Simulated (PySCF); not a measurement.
**What a change does: excited-state calculation on C2H9NOSi**

System: C2H9NOSi.
Method of run 1: TDDFT PBE0/def2-SVPD, vertical, gas phase, core orbitals frozen in the response (PySCF 2.14.0).

The geometry comes from this level: PBE0-D3(BJ)/def2-SVP. Text and figures count atoms from 1; the logs count them from 0 in places.

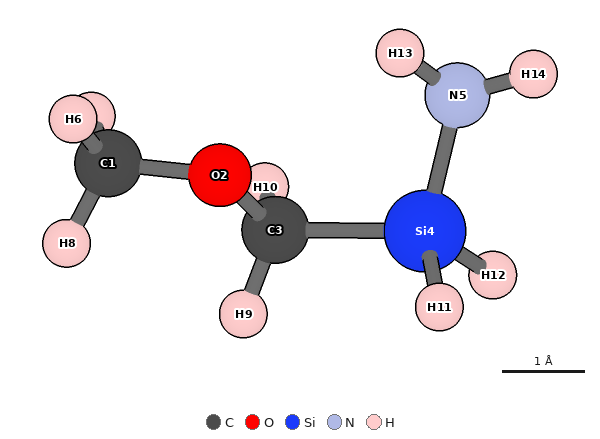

Fig. 1: The structure as given in the input (ball-and-stick view, seen at a tilt; atoms are numbered from 1 in the order of the input). Bond lengths as drawn: C–H 1.10 to 1.11 Å, C–O 1.39 to 1.41 Å, C–Si 1.89 Å, H–N 1.01 to 1.02 Å, H–Si 1.50 Å and N–Si 1.73 Å.

Input file, run 1:
```
{"job": {"kind": "uv", "xc": "PBE0", "basis": "def2-SVPD", "ip": true}, "charge": 0, "multiplicity": 1}
C     -2.227044     0.477035     0.126262
O     -0.859238     0.385990     0.376602
C     -0.248676    -0.738328    -0.206508
Si     1.596025    -0.615993     0.196777
N      2.069466     0.947834    -0.377677
H     -2.603250     1.388588     0.612644
H     -2.444540     0.540263    -0.958765
H     -2.779560    -0.393373     0.532962
H     -0.687167    -1.684658     0.175219
H     -0.392001    -0.743912    -1.307888
H      1.776904    -0.863893     1.667165
H      2.361323    -1.676885    -0.529451
H      1.408904     1.690349    -0.164874
H      3.021061     1.273151    -0.247729
```

The first line tells a small driver script what to run in PySCF; the rest is the geometry in Å.

Launched with:
```bash
OMP_NUM_THREADS=1 python <driver script> task.json out
```

Hardware: 1 CPU thread, shared host.

Output (run 1):
```
coarse grid: 11528 points
cycle   1  E = -500.3661722615  dE =  2.710e-01  |g| = 5.800e-01  |ddm| = 4.328e+00
cycle   2  E = -500.2777224490  dE =  8.845e-02  |g| = 8.774e-01  |ddm| = 1.899e+00
cycle   3  E = -500.4363855035  dE = -1.587e-01  |g| = 6.215e-02  |ddm| = 1.063e+00
cycle   4  E = -500.4369747206  dE = -5.892e-04  |g| = 3.029e-02  |ddm| = 8.170e-02
cycle   5  E = -500.4371523373  dE = -1.776e-04  |g| = 8.294e-03  |ddm| = 5.345e-02
cycle   6  E = -500.4371664906  dE = -1.415e-05  |g| = 1.741e-03  |ddm| = 9.940e-03
cycle   7  E = -500.4371672341  dE = -7.435e-07  |g| = 3.730e-04  |ddm| = 2.713e-03
final grid: 104896 points
cycle   8  E = -500.5032384964  dE = -1.989e-05  |g| = 1.043e-02  |ddm| = 6.713e-02
cycle   9  E = -500.5032176134  dE =  2.088e-05  |g| = 1.484e-02  |ddm| = 2.511e-02
cycle  10  E = -500.5032604823  dE = -4.287e-05  |g| = 1.122e-03  |ddm| = 1.451e-02
cycle  11  E = -500.5032607905  dE = -3.082e-07  |g| = 1.377e-04  |ddm| = 1.203e-03
cycle  12  E = -500.5032607940  dE = -3.544e-09  |g| = 7.272e-05  |ddm| = 3.228e-04
cycle  13  E = -500.5032607951  dE = -1.119e-09  |g| = 2.113e-05  |ddm| = 1.212e-04
cycle  14  E = -500.5032607952  dE = -9.777e-11  |g| = 3.868e-06  |ddm| = 3.378e-05
converged SCF energy = -500.5032607952

Static polarisability (au): isotropic 67.335, principal 60.365 64.684 76.956

Singlet excitations
state   eV       nm        f      main configurations
  1   6.3789    194.4   0.01993   H->L 0.97
  2   6.9826    177.6   0.01614   H-1->L 0.51, H-1->L+1 0.20, H->L+1 0.20
  3   7.0110    176.8   0.00665   H->L+1 0.65, H-1->L 0.16
  4   7.2343    171.4   0.02456   H-1->L+1 0.72, H-1->L 0.27
  5   7.4952    165.4   0.02556   H->L+2 0.72, H->L+3 0.23
  6   7.7435    160.1   0.00907   H->L+3 0.56, H->L+2 0.16, H->L+1 0.10
  7   7.8177    158.6   0.01901   H-2->L 0.81
  8   7.8482    158.0   0.00309   H-1->L+2 0.82, H-1->L+3 0.10
  9   8.0149    154.7   0.01116   H->L+4 0.65, H-1->L+3 0.15
 10   8.0363    154.3   0.00419   H-1->L+3 0.48, H->L+4 0.22, H-1->L+4 0.15

Triplet excitations (Tamm-Dancoff, eV): 5.9995 6.7513 6.8042 7.0762
Vertical ionisation energy (delta-SCF) = 9.3080 eV
```

The input of run 2 differs as follows (lines with − go, lines with + come):
```diff
-"basis": "def2-SVPD"
-"ip": true
+"basis": "6-31G*"
```

What does this change do to the results?

The total energy of run 2 is 123.0 kcal/mol lower, which measures the change of settings and not a stability. The HOMO goes from −7.28 to −6.94 eV. The LUMO goes from 0.52 to 1.20 eV. The dipole moment goes from 0.81 to 0.85 D. The lowest excitation goes from 6.38 to 6.63 eV. The strongest computed line goes from 7.50 to 8.93 eV (the strongest in each run, whichever transition that is). Diffuse functions give room to the loosely bound empty orbitals, which lowers the LUMO. The SCF takes 12 iterations against 14. The basis functions go from 179 to 92.

Output (run 2):
```
coarse grid: 11528 points
cycle   1  E = -500.6725989681  dE =  3.203e-01  |g| = 6.117e-01  |ddm| = 3.154e+00
cycle   2  E = -500.5936384551  dE =  7.896e-02  |g| = 8.732e-01  |ddm| = 1.374e+00
cycle   3  E = -500.7508528164  dE = -1.572e-01  |g| = 5.966e-02  |ddm| = 8.706e-01
cycle   4  E = -500.7514183319  dE = -5.655e-04  |g| = 2.801e-02  |ddm| = 5.634e-02
cycle   5  E = -500.7515819267  dE = -1.636e-04  |g| = 6.927e-03  |ddm| = 2.590e-02
cycle   6  E = -500.7515914896  dE = -9.563e-06  |g| = 1.897e-03  |ddm| = 6.692e-03
final grid: 104896 points
cycle   7  E = -500.6993185538  dE = -9.574e-06  |g| = 1.108e-02  |ddm| = 1.673e-02
cycle   8  E = -500.6992941158  dE =  2.444e-05  |g| = 1.581e-02  |ddm| = 1.932e-02
cycle   9  E = -500.6993437534  dE = -4.964e-05  |g| = 7.935e-04  |ddm| = 1.153e-02
cycle  10  E = -500.6993439059  dE = -1.525e-07  |g| = 1.260e-04  |ddm| = 8.973e-04
cycle  11  E = -500.6993439089  dE = -2.941e-09  |g| = 6.196e-05  |ddm| = 1.796e-04
cycle  12  E = -500.6993439097  dE = -7.822e-10  |g| = 1.813e-05  |ddm| = 5.636e-05
converged SCF energy = -500.6993439097

Static polarisability (au): isotropic 53.771, principal 46.883 51.962 62.468

Singlet excitations
state   eV       nm        f      main configurations
  1   6.6314    187.0   0.02672   H->L 0.98
  2   7.3277    169.2   0.00044   H-1->L 0.93
  3   7.6031    163.1   0.00731   H->L+1 0.96
  4   7.9471    156.0   0.01612   H-1->L+1 0.92
  5   8.1316    152.5   0.04013   H-2->L 0.93
  6   8.8098    140.7   0.01489   H->L+3 0.40, H->L+2 0.26, H-3->L 0.13
  7   8.8602    139.9   0.03023   H->L+2 0.38, H->L+3 0.21, H-2->L+1 0.18
  8   8.9278    138.9   0.05362   H-2->L+1 0.63, H->L+2 0.26
  9   9.0631    136.8   0.00800   H-1->L+2 0.86
 10   9.1306    135.8   0.03617   H-3->L 0.72, H->L+3 0.13

Triplet excitations (Tamm-Dancoff, eV): 6.1344 7.0559 7.3941 7.6289
```

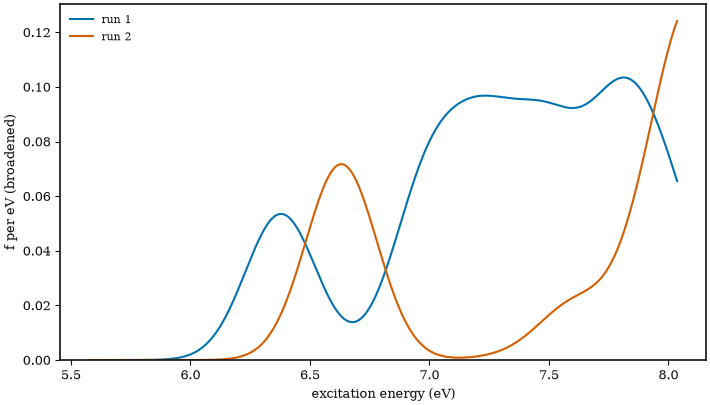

Fig. 2: Absorption of the two runs from their computed states, each broadened by a Gaussian of 0.35 eV full width; the range ends where the shorter list of states ends.

The two runs side by side:

| quantity | run 1 | run 2 |
| --- | --- | --- |
| outcome | converged | converged |
| total energy (hartree) | −500.503261 | −500.699344 |
| HOMO (eV) | −7.28 | −6.94 |
| LUMO (eV) | 0.52 | 1.20 |
| dipole moment (D) | 0.81 | 0.85 |
| lowest excitation (eV) | 6.38 | 6.63 |
| SCF iterations | 14 | 12 |
| strongest computed line (eV) | 7.50 | 8.93 |
| basis functions | 179 | 92 |
| wall time (shared host) | 69 s | 8.9 s |

Hardware used for the timed runs behind this: one thread of Arm Neoverse V2. The machines were shared with other jobs.
